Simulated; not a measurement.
# RbLu2: what a guessed cell relaxes into

The task: take a trial cell of RbLu2 to zero force and stress.

Computed with an electronic-structure code (DFT PBE, scalar-relativistic, plane waves, PAW, unless a step's input says otherwise).

**1. The system as given**

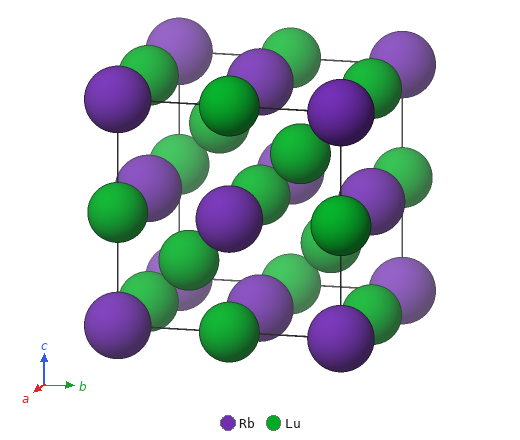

The starting structure, seen slightly off an axis (rubidium purple, lutetium green). Atoms on the faces are drawn again on the opposite ones. The cell drawn here is the conventional one.

Coordinates:

```xyz
3
Lattice="0.0000 3.4641 3.4641 3.4641 0.0000 3.4641 3.4641 3.4641 0.0000" Properties=species:S:1:pos:R:3 pbc="T T T"
Rb    0.0000    0.0000    0.0000
Lu    1.7321    1.7321    1.7321
Lu    3.4641    3.4641    3.4641
```

The cell is invented: species swapped into a database cell of Cu2Se (F-43m, No. 216), with Lu on the Cu sites and Rb on the Se sites. Its size is a rough estimate.

**2. A first look at the guess**

Contents of input.yaml:

```yaml
crystal:
  lattice:
    - [0.0, 3.4641107, 3.4641107]
    - [3.4641107, 0.0, 3.4641107]
    - [3.4641107, 3.4641107, 0.0]
  atoms:
    - { symbol: Rb, position: [0.0, 0.0, 0.0] }
    - { symbol: Lu, position: [0.25, 0.25, 0.25] }
    - { symbol: Lu, position: [0.5, 0.5, 0.5] }
basis:
  ecutwfc: 420
kpoints:
  mp_grid: { grid: [4, 4, 4] }
hamiltonian:
  xc: pbe
scf:
  occupations: { method: gaussian, width: 0.1 }
  lower_state_search: "off"
output:
  forces: true
  stress: true
  eigenvalues: true
```

On the command line:

```sh
> dft run input.yaml --threads 1 --pin off --max-ram 2560MiB --backend cpu --events-out ev --progress --plain --runs-dir out
```

Log, cut to the lines that bear on the results:

```text
[...]
SCF converged after 10 iterations
Free energy (F): -32726.205408 eV
[...]
E sigma→0 (E₀):  -32726.195962 eV
Entropy (-TS):   -0.018892 eV (-6.297 meV/atom)
Fermi energy:    12.925425 eV
[...]
--- Forces (eV/Å), atoms counted from 1 ---
  atom   1  Rb    -0.00000000     0.00000000     0.00000000
  atom   2  Lu     0.00000000    -0.00000000     0.00000000
  atom   3  Lu     0.00000000    -0.00000000    -0.00000000
[...]
--- Stress (GPa, compression-positive) ---
       16.924912       0.000000       0.000000
        0.000000      16.924912      -0.000000
        0.000000      -0.000000      16.924912
  P = ⅓ Tr σ = 16.9249 GPa (169.249 kbar)
--- Band table (eV; the first three rows and the last of 8) ---
[...]
```

It took 7.4 s on 1 thread of Arm Neoverse N1, shared host; peak memory 0.31 GiB.

Read-out: pressure 16.9 GPa, largest force 0.00 eV/Å, gap on this mesh none (metal). A guess like this is first relaxed loosely on the coarse mesh.

**3. A loose first relaxation**

Edit input.yaml of step 2 so:

```diff
@@ -22 +22,6 @@
   eigenvalues: true
+relax:
+  adjacent_minimum: "off"
+  f_tol: 0.04
+  max_steps: 70
+  cell: { stress_tol: 0.4 }
```

On the command line:

```sh
> dft run input.yaml --threads 1 --pin off --max-ram 2560MiB --backend cpu --events-out ev --progress --plain --runs-dir out
```

Log:

```text
Warning: RAYON_NUM_THREADS=1 ignored (pool sized by the plan → 1); use --threads N
Engine: dft, aarch64-unknown-linux-gnu
Pseudopotentials: kind: paw
Pseudopotential: Rb, paw, valence charge 9, recommended cutoff 420 eV (normal), Rb.paw
Pseudopotential: Lu, paw, valence charge 25, recommended cutoff 420 eV (normal), Lu.paw
Functional definition: PBE
  parameter kappa = 0.804
  parameter beta = 0.06672455060314922
  exchange = pbe_x(kappa = kappa, mu = beta*pi^2/3)
  correlation = pbe_c(beta = beta)
Crystal: 3 atoms, lattice volume = 83.139 Å³
Basis set: ecut = 420 eV, 1639 PW (Γ), exchange–correlation on 72×72×72 points (8 copies of the dense FFT grid, shifted against one another)
Bands: 36, of which v1, the nominal top of the filled ones, is band 30 counted from 1 (29 counted from 0)
Symmetry: 24 space group operations
Space group: F-43m (ITA 216), of the structure as read, at distance tolerance 4.4e-5 Å
k-points: 8 of 64 (time reversal used)
Non-local potential: Rb, projectors of the file, l = 0: 3, l = 1: 2, l = 2: 2
Non-local potential: Lu, projectors of the file, l = 0: 3, l = 1: 2, l = 2: 2, l = 3: 3
PAW form: soft (Blöchl's): semilocal exchange-correlation on the pseudo side does not see the compensation charge
PAW one-centre angular grid: Rb, 110 points (default); XC on 64 Gauss nodes
PAW one-centre angular grid: Lu, 590 points (default); XC on 64 Gauss nodes
Initial density: superposition of atomic densities (neutral atoms: chi_scale 0, normalization atom), corrected by the library's trained network
Initial wavefunctions: pseudopotential atomic-orbital guess
Functional: x = pbe(κ = 0.804, μ = 0.2195149727645171), c = pbe(β = 0.06672455060314922)
SCF iter   1: F=—  HF=-32726.234114 eV  |F-HF|=—  |Δ(HF+E_count)|=         —  Δρ=5.99e-3  dr2=7.14e-2  ethr=1.77e-3  ⟨swp⟩=7.2  Hψ=1377  notcnv=0
preconditioner: auto → Kerker (q_TF=auto, 2.577 Å⁻¹)  [metal: Δε(μ)=0.051 eV  Ē_g=12.703 eV  σ=0.100 eV  W_gap=0.27  n_scr=26 (ndim 8)  ℏωp=30.2 eV  f_vac=0.007  D(μ)=3.52/eV (n_scr^D=26)]
SCF iter   2: F=—  HF=-32726.216483 eV  |F-HF|=—  |Δ(HF+E_count)|=   1.76e-2  Δρ=3.88e-3  dr2=3.14e-2  ethr=1.21e-4  ⟨swp⟩=2.4  Hψ=620  notcnv=0  defer=3
SCF iter   3: F=—  HF=-32726.216112 eV  |F-HF|=—  |Δ(HF+E_count)|=   3.71e-4  Δρ=3.19e-3  dr2=1.30e-2  ethr=5.33e-5  ⟨swp⟩=3.0  Hψ=562  notcnv=0  defer=3
SCF iter   4: F=—  HF=-32726.205236 eV  |F-HF|=—  |Δ(HF+E_count)|=   1.09e-2  Δρ=1.03e-3  dr2=6.93e-4  ethr=2.20e-5  ⟨swp⟩=3.0  Hψ=761  notcnv=0  defer=8
SCF iter   5: F=—  HF=-32726.205531 eV  |F-HF|=—  |Δ(HF+E_count)|=   2.95e-4  Δρ=3.84e-4  dr2=2.23e-4  ethr=1.17e-6  ⟨swp⟩=3.0  Hψ=560  notcnv=0  defer=8
SCF iter   6: F=—  HF=-32726.205509 eV  |F-HF|=—  |Δ(HF+E_count)|=   2.28e-5  Δρ=3.62e-4  dr2=9.06e-5  ethr=3.77e-7  ⟨swp⟩=3.1  Hψ=642  notcnv=0  defer=8
SCF iter   7: F=—  HF=-32726.205402 eV  |F-HF|=—  |Δ(HF+E_count)|=   1.07e-4  Δρ=1.15e-4  dr2=1.24e-5  ethr=1.53e-7  ⟨swp⟩=3.0  Hψ=692  notcnv=0  defer=8
SCF iter   8: F=—  HF=-32726.205408 eV  |F-HF|=—  |Δ(HF+E_count)|=   6.14e-6  Δρ=6.19e-5  dr2=2.43e-6  ethr=2.09e-8  ⟨swp⟩=3.4  Hψ=686  notcnv=0  defer=8
SCF iter   9: F=—  HF=-32726.205408 eV  |F-HF|=—  |Δ(HF+E_count)|=   3.52e-8  Δρ=2.11e-5  dr2=2.58e-7  ethr=4.12e-9  ⟨swp⟩=2.0  Hψ=465  notcnv=0  defer=8
SCF iter  10: F=-32726.205408 eV  HF=-32726.205408 eV  |F-HF|=5.88e-9  |Δ(HF+E_count)|=   8.24e-8  Δρ=3.24e-6  dr2=9.37e-9  ethr=1.69e-10  ⟨swp⟩=15.5  Hψ=2214  notcnv=0
SCF 1 converged in 10 iterations: F = -32726.205408 eV  dr2 = 9.37e-9
relax step   1: F+E_penalty+E_count = -32726.20540780 eV  Δ(F+E_penalty+E_count) = +0.000e0 eV  max|allowed force component| = 1.820e-16 eV/Å  Δτ_max = 0.0000 Å  P = +16.925 GPa  Ω = 83.139 Å³  (10 SCF iters, dr2 threshold 1.00e-7 eV, accepted)
Crystal: 3 atoms, lattice volume = 95.901 Å³
Basis set: ecut = 420 eV, 1893 PW (Γ), exchange–correlation on 72×72×72 points (8 copies of the dense FFT grid, shifted against one another)
Initial density: handed on by an earlier stage of this run
Initial wavefunctions: those handed on with the density
iter 1 solved again at ethr=1.46e-4 eV; its pass at ethr=3.10e-3 eV (dr2=8.60e-2 eV) is discarded
SCF iter   1: F=—  HF=-32727.279689 eV  |F-HF|=—  |Δ(HF+E_count)|=         —  Δρ=6.80e-3  dr2=7.98e-2  ethr=1.46e-4  ⟨swp⟩=3.0  Hψ=2386  notcnv=0
preconditioner: auto → LDOS  [metal: Δε(μ)=0.104 eV  Ē_g=12.826 eV  σ=0.100 eV  W_gap=0.47  n_scr=26 (ndim 8)  ℏωp=28.1 eV  f_vac=0.013  D(μ)=6.92/eV (n_scr^D=64)  β→1.0]
SCF iter   2: F=—  HF=-32727.270934 eV  |F-HF|=—  |Δ(HF+E_count)|=   8.75e-3  Δρ=6.16e-3  dr2=4.71e-2  ethr=1.35e-4  ⟨swp⟩=3.0  Hψ=767  notcnv=0
preconditioner: auto → Kerker (q_TF=auto, 2.516 Å⁻¹)  [metal: Δε(μ)=0.108 eV  Ē_g=12.540 eV  σ=0.100 eV  W_gap=0.49  n_scr=26 (ndim 8)  ℏωp=28.1 eV  f_vac=0.009  D(μ)=7.00/eV (n_scr^D=64)  β→0.5]
SCF iter   3: F=—  HF=-32727.255203 eV  |F-HF|=—  |Δ(HF+E_count)|=   1.57e-2  Δρ=2.54e-3  dr2=1.56e-2  ethr=7.98e-5  ⟨swp⟩=3.0  Hψ=866  notcnv=0  defer=5
SCF iter   4: F=—  HF=-32727.249201 eV  |F-HF|=—  |Δ(HF+E_count)|=   6.00e-3  Δρ=1.29e-3  dr2=4.40e-3  ethr=2.64e-5  ⟨swp⟩=3.2  Hψ=716  notcnv=0  defer=5
SCF iter   5: F=—  HF=-32727.248636 eV  |F-HF|=—  |Δ(HF+E_count)|=   5.65e-4  Δρ=8.16e-4  dr2=7.43e-4  ethr=7.46e-6  ⟨swp⟩=3.4  Hψ=695  notcnv=0  defer=5
SCF iter   6: F=—  HF=-32727.248179 eV  |F-HF|=—  |Δ(HF+E_count)|=   4.57e-4  Δρ=3.20e-4  dr2=1.26e-4  ethr=1.26e-6  ⟨swp⟩=3.1  Hψ=726  notcnv=0  defer=5
SCF iter   7: F=—  HF=-32727.248189 eV  |F-HF|=—  |Δ(HF+E_count)|=   9.98e-6  Δρ=1.04e-4  dr2=1.06e-5  ethr=2.13e-7  ⟨swp⟩=3.1  Hψ=761  notcnv=0  defer=5
SCF iter   8: F=—  HF=-32727.248188 eV  |F-HF|=—  |Δ(HF+E_count)|=   1.34e-6  Δρ=2.91e-5  dr2=1.56e-6  ethr=1.80e-8  ⟨swp⟩=3.6  Hψ=765  notcnv=0  defer=5
SCF iter   9: F=-32727.248188 eV  HF=-32727.248188 eV  |F-HF|=8.58e-8  |Δ(HF+E_count)|=   5.24e-7  Δρ=1.05e-5  dr2=2.32e-7  ethr=5.08e-10  ⟨swp⟩=12.2  Hψ=2627  notcnv=0
SCF 2 converged in 9 iterations: F = -32727.248188 eV  dr2 = 2.32e-7
relax step   2: F+E_penalty+E_count = -32727.24818753 eV  Δ(F+E_penalty+E_count) = -1.043e0 eV  max|allowed force component| = 1.366e-16 eV/Å  Δτ_max = 0.0000 Å  P = +10.004 GPa  Ω = 95.901 Å³  energy of the carried Pulay correction = -2.235e-3 eV  (9 SCF iters, dr2 threshold 3.00e-7 eV, accepted)
Crystal: 3 atoms, lattice volume = 109.905 Å³
Basis set: ecut = 420 eV, 2109 PW (Γ), exchange–correlation on 72×72×72 points (8 copies of the dense FFT grid, shifted against one another)
iter 1 solved again at ethr=9.77e-5 eV; its pass at ethr=3.10e-3 eV (dr2=5.76e-2 eV) is discarded
SCF iter   1: F=—  HF=-32727.929439 eV  |F-HF|=—  |Δ(HF+E_count)|=         —  Δρ=4.87e-3  dr2=5.77e-2  ethr=9.77e-5  ⟨swp⟩=2.0  Hψ=2362  notcnv=0
preconditioner: auto → LDOS  [insulator: Δε(μ)=0.147 eV  Ē_g=7.186 eV  σ=0.100 eV  W_gap=0.67  n_scr=26 (ndim 8)  ℏωp=22.7 eV  f_vac=0.024  D(μ)=4.77/eV (n_scr^D=50)  ε∞_Penn≈11.0  β→1.0]
SCF iter   2: F=—  HF=-32727.916743 eV  |F-HF|=—  |Δ(HF+E_count)|=   1.27e-2  Δρ=3.56e-3  dr2=1.86e-2  ethr=9.77e-5  ⟨swp⟩=3.5  Hψ=686  notcnv=0
SCF iter   3: F=—  HF=-32727.915347 eV  |F-HF|=—  |Δ(HF+E_count)|=   1.40e-3  Δρ=2.88e-3  dr2=7.85e-3  ethr=3.16e-5  ⟨swp⟩=3.0  Hψ=854  notcnv=0  defer=2
SCF iter   4: F=—  HF=-32727.907416 eV  |F-HF|=—  |Δ(HF+E_count)|=   7.93e-3  Δρ=8.12e-4  dr2=1.05e-3  ethr=1.33e-5  ⟨swp⟩=3.0  Hψ=749  notcnv=0  defer=2
SCF iter   5: F=—  HF=-32727.907793 eV  |F-HF|=—  |Δ(HF+E_count)|=   3.77e-4  Δρ=2.48e-4  dr2=6.29e-5  ethr=1.77e-6  ⟨swp⟩=3.2  Hψ=655  notcnv=0
SCF iter   6: F=—  HF=-32727.907766 eV  |F-HF|=—  |Δ(HF+E_count)|=   2.65e-5  Δρ=1.48e-4  dr2=2.25e-5  ethr=1.07e-7  ⟨swp⟩=3.0  Hψ=755  notcnv=0
SCF iter   7: F=—  HF=-32727.907770 eV  |F-HF|=—  |Δ(HF+E_count)|=   3.60e-6  Δρ=3.76e-5  dr2=1.77e-6  ethr=3.82e-8  ⟨swp⟩=3.1  Hψ=695  notcnv=0
SCF iter   8: F=-32727.907771 eV  HF=-32727.907771 eV  |F-HF|=1.34e-7  |Δ(HF+E_count)|=   9.32e-7  Δρ=1.25e-5  dr2=2.19e-7  ethr=5.08e-10  ⟨swp⟩=9.6  Hψ=2126  notcnv=0
SCF 3 converged in 8 iterations: F = -32727.907771 eV  dr2 = 2.19e-7
relax step   3: F+E_penalty+E_count = -32727.90777061 eV  Δ(F+E_penalty+E_count) = -6.596e-1 eV  max|allowed force component| = 9.464e-17 eV/Å  Δτ_max = 0.0000 Å  P = +5.426 GPa  Ω = 109.905 Å³  energy of the carried Pulay correction = -4.350e-3 eV  (8 SCF iters, dr2 threshold 3.00e-7 eV, accepted)
[... 14 lines left out ...]
relax step   4: F+E_penalty+E_count = -32728.25194714 eV  Δ(F+E_penalty+E_count) = -3.442e-1 eV  max|allowed force component| = 4.221e-17 eV/Å  Δτ_max = 0.0000 Å  P = +2.041 GPa  Ω = 125.211 Å³  energy of the carried Pulay correction = -6.344e-3 eV  (9 SCF iters, dr2 threshold 3.00e-7 eV, accepted)
[... 14 lines left out ...]
relax step   5: F+E_penalty+E_count = -32728.31917007 eV  Δ(F+E_penalty+E_count) = -6.722e-2 eV  max|allowed force component| = 4.664e-17 eV/Å  Δτ_max = 0.0000 Å  P = -0.139 GPa  Ω = 136.659 Å³  energy of the carried Pulay correction = -7.659e-3 eV  (9 SCF iters, dr2 threshold 3.00e-7 eV, accepted)
[... 13 lines left out ...]
relax step   6: F+E_penalty+E_count = -32728.37746778 eV  Δ(F+E_penalty+E_count) = -5.830e-2 eV  max|allowed force component| = 5.011e-17 eV/Å  Δτ_max = 0.0000 Å  P = +0.747 GPa  Ω = 136.659 Å³  stress off target by 7.47e-1 GPa  SCF on the basis re-selected at this cell (its energy is not comparable with the rows above)  (8 SCF iters)
[... 13 lines left out ...]
relax step   7: F+E_penalty+E_count = -32728.39067623 eV  Δ(F+E_penalty+E_count) = -1.321e-2 eV  max|allowed force component| = 4.934e-17 eV/Å  Δτ_max = 0.0000 Å  P = +0.285 GPa  Ω = 140.970 Å³  energy of the carried Pulay correction = -5.469e-4 eV  (7 SCF iters, dr2 threshold 3.00e-7 eV, accepted)
iter 1 solved again at ethr=5.03e-8 eV; its pass at ethr=3.10e-3 eV (dr2=2.97e-5 eV) is discarded
SCF iter   1: F=—  HF=-32728.391150 eV  |F-HF|=—  |Δ(HF+E_count)|=         —  Δρ=6.85e-5  dr2=4.68e-7  ethr=5.03e-8  ⟨swp⟩=7.6  Hψ=2855  notcnv=0
preconditioner: auto → LDOS  [metal: Δε(μ)=0.145 eV  Ē_g=7.216 eV  σ=0.100 eV  W_gap=0.50  n_scr=26 (ndim 8)  ℏωp=20.0 eV  f_vac=0.054  D(μ)=5.95/eV (n_scr^D=58)  β→1.0]
SCF iter   2: F=—  HF=-32728.391251 eV  |F-HF|=—  |Δ(HF+E_count)|=   1.01e-4  Δρ=2.11e-5  dr2=5.04e-7  ethr=7.94e-10  ⟨swp⟩=3.0  Hψ=746  notcnv=0
SCF iter   3: F=—  HF=-32728.391250 eV  |F-HF|=—  |Δ(HF+E_count)|=   9.89e-7  Δρ=1.09e-5  dr2=1.34e-7  ethr=7.94e-10  ⟨swp⟩=3.0  Hψ=649  notcnv=0
SCF iter   4: F=—  HF=-32728.391250 eV  |F-HF|=—  |Δ(HF+E_count)|=   7.46e-8  Δρ=2.04e-6  dr2=1.98e-8  ethr=2.28e-10  ⟨swp⟩=3.4  Hψ=653  notcnv=0
SCF iter   5: F=—  HF=-32728.391250 eV  |F-HF|=—  |Δ(HF+E_count)|=   3.05e-9  Δρ=1.21e-6  dr2=6.50e-9  ethr=3.36e-11  ⟨swp⟩=2.0  Hψ=426  notcnv=0
SCF iter   6: F=—  HF=-32728.391250 eV  |F-HF|=—  |Δ(HF+E_count)|=   4.72e-9  Δρ=1.54e-6  dr2=2.08e-9  ethr=1.10e-11  ⟨swp⟩=3.0  Hψ=592  notcnv=0
SCF iter   7: F=-32728.391250 eV  HF=-32728.391250 eV  |F-HF|=8.37e-11  |Δ(HF+E_count)|=   3.38e-9  Δρ=1.79e-7  dr2=6.77e-11  ethr=3.25e-12  ⟨swp⟩=8.0  Hψ=1635  notcnv=0
SCF 8 converged in 7 iterations: F = -32728.391250 eV  dr2 = 6.77e-11
relax step   8: F+E_penalty+E_count = -32728.39124996 eV  Δ(F+E_penalty+E_count) = -5.737e-4 eV  max|allowed force component| = 4.780e-17 eV/Å  Δτ_max = 0.0000 Å  P = +0.287 GPa  Ω = 140.970 Å³  stress off target by 2.87e-1 GPa  SCF on the basis re-selected at this cell (its energy is not comparable with the rows above)  (7 SCF iters)
basis re-selected at this cell: Δ(F+E_penalty+E_count) = -5.737e-4 eV, ΔP = +0.002 GPa vs the last step (what re-selecting the basis moved, of the pressure what is left beyond the Pulay correction that the steps carried, after the strain that the cell walked since its last selection, with what the two solves' SCF thresholds leave and, on support functions, any second-order correction that the steps lacked; it is no measure of the basis error at this ecutwfc). This SCF's stress stands 2.87e-1 GPa from its target on what of the cell is left free (relax.cell.stress_tol is 4.00e-1 GPa) and its largest allowed force component is 4.78e-17 eV/Å (relax.f_tol is 4.00e-2 eV/Å): within both
SCF converged after 7 iterations
Free energy (F): -32728.391250 eV
Harris-Foulkes:  -32728.391250 eV  (|F-HF|=8.37e-11)
Internal energy: -32728.361490 eV  (E = F + TS)
E sigma→0 (E₀):  -32728.376370 eV
Entropy (-TS):   -0.029760 eV (-9.920 meV/atom)
Fermi energy:    6.810549 eV
--- Per-component energies (eV) ---
  E_band       = -479.601320
  E_kinetic    = 1016.519265
  E_local      = -17580.864138  (includes V_loc(G=0)·N_el)
  E_nonlocal   = 1332.300615
  E_hartree    = 7364.716868
  E_xc         = -559.612709
  E_vxc        = -643.755870  (∫ρ·V_xc dr)
  E_paw        = -17367.782024  (= ΣΔE_a)
  E_vpaw       = 666.764736  (= ΣTr[D̂ρ^β])
  E_aug_tail   = 0.000068  (compensation charges beyond the density's cutoff)
  E_ewald      = -6933.639435
  E_smearing   = -0.029760  (= −TS)
  E_closure    = 0.000000  (closes the sum)
  Σ components = -32728.391250   (vs F -32728.391250, Δ=0.00e0)
--- Forces (eV/Å), atoms counted from 1 ---
  atom   1  Rb     0.00000000    -0.00000000     0.00000000
  atom   2  Lu     0.00000000    -0.00000000     0.00000000
  atom   3  Lu    -0.00000000     0.00000000    -0.00000000
  max |Σ_I F_I| component: 5.32e-17 eV/Å
--- Stress (GPa, compression-positive) ---
        0.287231       0.000000       0.000000
        0.000000       0.287231      -0.000000
        0.000000       0.000000       0.287231
  P = ⅓ Tr σ = 0.2872 GPa (2.872 kbar)
--- Band table (eV; the first three rows and the last of 8) ---
  k-point 0: bands = ["-50.8363", "-50.7666", "-21.4870", "-21.4870", "-21.4870", "-21.3850", "-21.3850", "-21.3850", "-20.7030", "-4.8951", "-4.8951", "-4.8951", "0.4493", "0.4622", "0.4622", "0.4622", "0.4663", "0.4663", "0.4663", "0.5150", "0.5226", "0.5226", "0.5226", "0.5266", "0.5266", "0.5266", "2.4257", "6.6634", "6.6634", "6.9213", "6.9213", "6.9213", "7.7543", "7.7543", "7.7543", "10.1702"]
  k-point 1: bands = ["-50.8361", "-50.7668", "-21.4910", "-21.4910", "-21.4853", "-21.3902", "-21.3811", "-21.3811", "-20.6994", "-4.9159", "-4.8970", "-4.8970", "0.4523", "0.4624", "0.4624", "0.4624", "0.4653", "0.4662", "0.4662", "0.5137", "0.5205", "0.5205", "0.5226", "0.5264", "0.5271", "0.5271", "2.9317", "6.2587", "6.8141", "6.8141", "7.0025", "7.0025", "7.1804", "7.8350", "7.8350", "9.8755"]
  k-point 2: bands = ["-50.8359", "-50.7670", "-21.4947", "-21.4947", "-21.4850", "-21.3937", "-21.3774", "-21.3774", "-20.6961", "-4.9356", "-4.8990", "-4.8990", "0.4555", "0.4625", "0.4633", "0.4633", "0.4641", "0.4652", "0.4652", "0.5121", "0.5191", "0.5191", "0.5225", "0.5260", "0.5271", "0.5271", "3.7995", "5.1917", "6.8437", "6.9757", "6.9757", "7.0752", "7.0752", "8.0562", "8.0562", "9.2556"]
  k-point 7: bands = ["-50.8358", "-50.7671", "-21.5058", "-21.5027", "-21.4581", "-21.4151", "-21.3732", "-21.3696", "-20.6944", "-4.9247", "-4.9093", "-4.9036", "0.4579", "0.4623", "0.4634", "0.4636", "0.4639", "0.4648", "0.4663", "0.5109", "0.5186", "0.5188", "0.5209", "0.5256", "0.5263", "0.5281", "4.5816", "4.7188", "6.3336", "6.3402", "7.1245", "7.2034", "7.6278", "7.7827", "8.6862", "8.7553"]
--- Relaxed structure (6 steps of the walk, 6 accepted, 2 SCFs on fresh bases) ---
  F+E_penalty+E_count = -32728.39124996 eV   max|allowed force component| = 4.780e-17 eV/Å   (the final SCF, on the basis selected at the relaxed cell)
  cell:  # Å, volume = 140.9698 Å³
    - [-1.1560125299631865e-33, 4.130779461336474, 4.130779461336474]
    - [4.130779461336474, -8.343671703866528e-34, 4.130779461336474]
    - [4.130779461336474, 4.130779461336474, 2.4298555381870843e-33]
  atoms:
    - { symbol: Rb, position: [-4.0597146471322725e-34, 3.0636077722296327e-34, -7.161931212962791e-35] }
    - { symbol: Lu, position: [0.25000000000000006, 0.25000000000000006, 0.25000000000000006] }
    - { symbol: Lu, position: [0.5000000000000001, 0.5000000000000001, 0.5000000000000001] }
```

Wall time 73 s (1 thread of Arm Neoverse N1, shared host); peak memory 0.35 GiB.

Step by step:

```
step  energy from step 1 (eV/cell)  largest force component (eV/Å)  pressure (GPa)  volume (Å³)
   1                        0.0000                          0.0000           16.92        83.14
   2                       -1.0428                          0.0000           10.00        95.90
   3                       -1.7024                          0.0000            5.43       109.91
   4                       -2.0465                          0.0000            2.04       125.21
   5                       -2.1138                          0.0000           -0.14       136.66
   6                       -2.1721                          0.0000            0.75       136.66
   7                       -2.1853                          0.0000            0.29       140.97
   8                       -2.1858                          0.0000            0.29       140.97
```

Step 1 is the start. Steps 6, 8 each repeat the geometry before them on a plane-wave basis chosen anew, so the energy can jump there without any move.

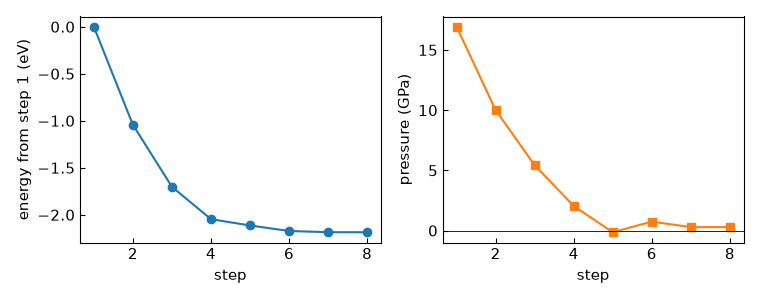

Energy and pressure along the relaxation.

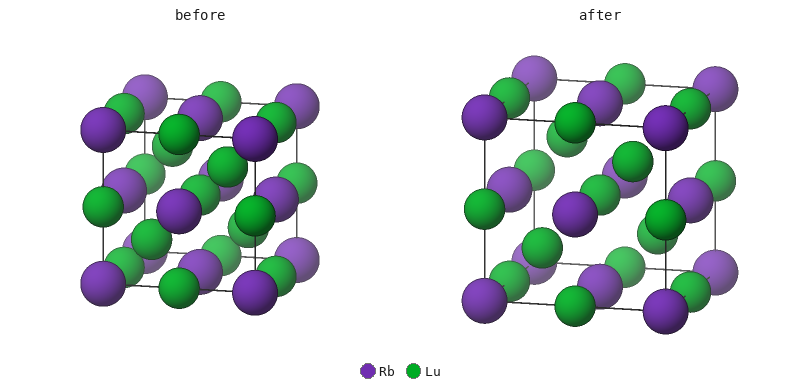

The structure before (left) and after (right) the relaxation, drawn at the same scale.

Lengths and angles in the start's conventional setting:

|  | before | after | change |
| --- | --- | --- | --- |
| a (Å) | 6.928 | 8.262 | +19.2 % |
| b (Å) | 6.928 | 8.262 | +19.2 % |
| c (Å) | 6.928 | 8.262 | +19.2 % |
| volume (Å³/atom) | 27.71 | 46.99 | +69.6 % |
| shortest distance (Å) | 3.000 | 3.577 | +19.2 % |
| space group (0.01 Å) | F-43m | F-43m | same |

The run keeps the 24 symmetry operations of the start, so it could not have lowered the symmetry.

(Part 1 of 2 ends here.)
